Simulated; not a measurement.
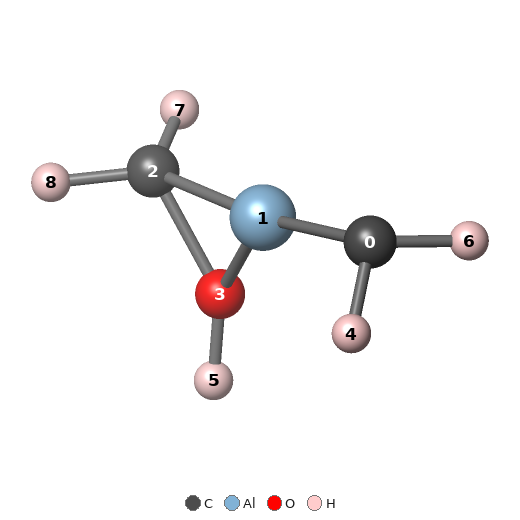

The structure as it stands in the input. Atoms are numbered from 0, in the order of the input.

Input:

```yaml
crystal:
  periodic: [false, false, false]
  atoms:
    - {symbol: C, position_ang: [-0.682031, 1.332895, -1.069461]}
    - {symbol: Al, position_ang: [0.041002, -0.071857, 0.045871]}
    - {symbol: C, position_ang: [0.672585, -1.283109, 1.341627]}
    - {symbol: O, position_ang: [0.767472, -1.609194, -0.107639]}
    - {symbol: H, position_ang: [0.034521, 1.604201, -1.849206]}
    - {symbol: H, position_ang: [1.297292, -2.085738, -0.765739]}
    - {symbol: H, position_ang: [-1.593766, 0.987334, -1.564671]}
    - {symbol: H, position_ang: [0.033098, -1.981035, 1.883836]}
    - {symbol: H, position_ang: [1.652165, -1.208471, 1.815877]}
basis:
  gaussian: {orbitals: def2-SVP}
hamiltonian: {xc: pbe, dispersion: d4}
relax: {f_tol: 0.03, max_steps: 250}
```

It was started with:

```sh
dft run in.yaml --threads 2 --pin off --events-out ev --progress --plain --max-ram 4352MiB
```

Output (its end):

```
mean field -10782.63991959 eV, -396.2547083091 hartree, gradient 1.4e-5 eV, S^2 0.000000; 1 other end points of the search recorded, 0 dependent functions left out
the calculation of the forces begins
reference -10782.63995577 eV, -396.2547096389 hartree; 19, 19 occupied and 66, 66 virtual orbitals, 942 factors
Total energy: -10782.77934753 eV, -396.2598321913 hartree
Atom 0 at    -0.476958     1.175705    -1.176765 Å, force    -0.001705    -0.006999     0.003583 eV/Å
Atom 1 at    -0.441468    -0.302868    -0.098990 Å, force     0.007500    -0.016646     0.017699 eV/Å
Atom 2 at     0.499122    -1.412050     1.215838 Å, force     0.001637    -0.000432    -0.015818 eV/Å
Atom 3 at     0.906212    -1.822910    -0.185793 Å, force    -0.004818     0.003827    -0.002269 eV/Å
Atom 4 at    -0.387902     1.036802    -2.272108 Å, force     0.004499     0.000013    -0.008461 eV/Å
Atom 5 at     1.861014    -1.676515    -0.334055 Å, force    -0.000031     0.006731     0.003222 eV/Å
Atom 6 at    -1.192781     1.982695    -0.925377 Å, force    -0.000915     0.005319     0.002722 eV/Å
Atom 7 at     0.092467    -2.298231     1.736850 Å, force    -0.011138     0.004359     0.001097 eV/Å
Atom 8 at     1.362633    -0.997602     1.770896 Å, force     0.004970     0.003828    -0.001775 eV/Å
Dipole moment:     0.454586    -0.509160     0.368139 e Å
```

Timing: the run behind this (9 atoms in its input) needed 18 s of wall time on 2 threads of Intel Xeon Platinum 8488C. The host was shared with other jobs. The program was a development build.
